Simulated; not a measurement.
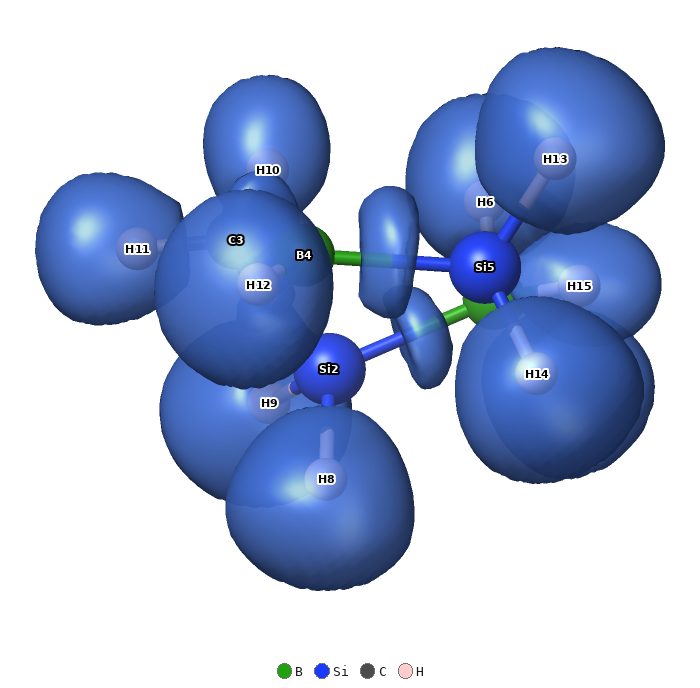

*CH10B2Si2. Isosurface of the ELF at 0.85 (blue), seen from one side. Only the valence region is drawn (cores and ρ < 0.01 e/Å³ removed).*

Level of theory: RKS PBE-D4/def2-SVP.

```xyz
15

B    -1.0340    1.0709    0.6213
Si   -0.2774   -0.7565    1.0644
C     1.6034   -0.6752    0.4944
B     1.1628   -0.7187   -0.9583
Si   -0.3647    0.5535   -1.4396
H    -0.2844    1.9382    1.0466
H    -2.1736    1.0731    1.0711
H    -0.9811   -1.9202    0.4033
H    -0.2849   -1.0415    2.5471
H     1.7956    0.3238    0.9404
H     2.2875   -1.4472    0.8912
H     1.4513   -1.6079   -1.7388
H     0.0214    1.7762   -2.2359
H    -1.4887   -0.1332   -2.1678
H    -1.4549    1.5138   -0.5101
```

Question: Where are the electrons localised?

Answer: The ELF exceeds this value in one region between bonded B–C atoms (shared pairs), two regions between bonded B–Si atoms (shared pairs), one region between bonded C–Si atoms (shared pairs) and ten regions around hydrogen nuclei.

Values along some short contacts:
C–B (1.52 Å): the ELF peaks at about 0.95 between the atoms; a covalent bond. C–Si (1.97 Å): the ELF peaks at about 0.90 between the atoms: localised, covalent bonding.

Time and hardware: the PBE-D4/def2-SVP relaxation behind this (15 atoms in its input) took 64 s of wall time on 2 threads of Intel Xeon 6975P-C (Granite Rapids), with a peak memory of 0.19 GiB. The command was `dft run input.yaml --threads 2 --pin off --max-ram 3072MiB --backend cpu --events-out ev --progress --plain --runs-dir out`. The host was shared, so the time is rough. The program was a development build.
